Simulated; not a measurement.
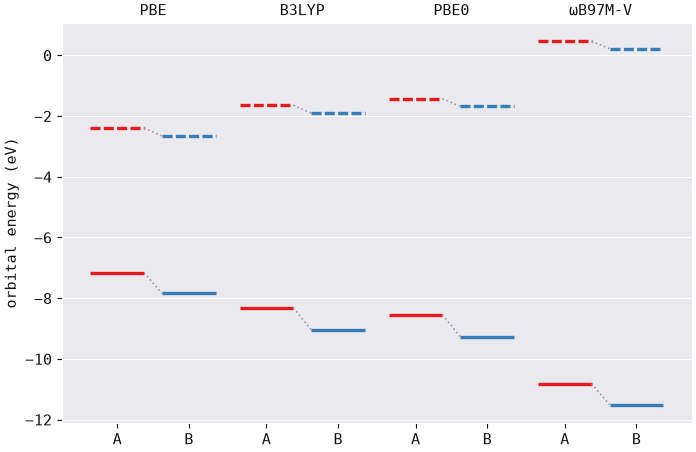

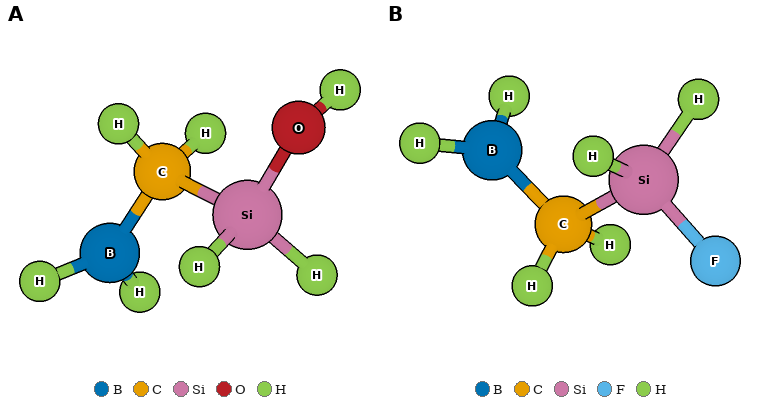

One change: A, CH₇BOSi (SMILES BC[SiH2]O), becomes B, CH₆BFSi (SMILES BC[SiH2]F). OH on Si is replaced by F. HOMO (solid) and LUMO (dashed) computed in def2-TZVPP at PBE0-D4/def2-TZVP geometries, both minima by their frequencies, gas phase. Empty levels above zero depend strongly on the basis.

What does the change do to HOMO and LUMO?

Answer. PBE: the HOMO falls by 0.68 eV, the LUMO falls by 0.27 eV, and the separation goes from 4.77 to 5.19 eV. B3LYP: the HOMO falls by 0.72 eV, the LUMO falls by 0.26 eV, and the separation goes from 6.68 to 7.13 eV. PBE0: the HOMO falls by 0.72 eV, the LUMO falls by 0.26 eV, and the separation goes from 7.12 to 7.58 eV. ωB97M-V: the HOMO falls by 0.69 eV, the LUMO falls by 0.24 eV, and the separation goes from 11.28 to 11.73 eV.

Do the functionals agree on the effect?

Answer. They agree on the direction for both levels; the HOMO shift lies between −0.72 and −0.68 eV and the LUMO shift between −0.27 and −0.24 eV, while the separations themselves differ by up to 6.5 eV between functionals.

Known limits of this run: one conformer of each flexible molecule.
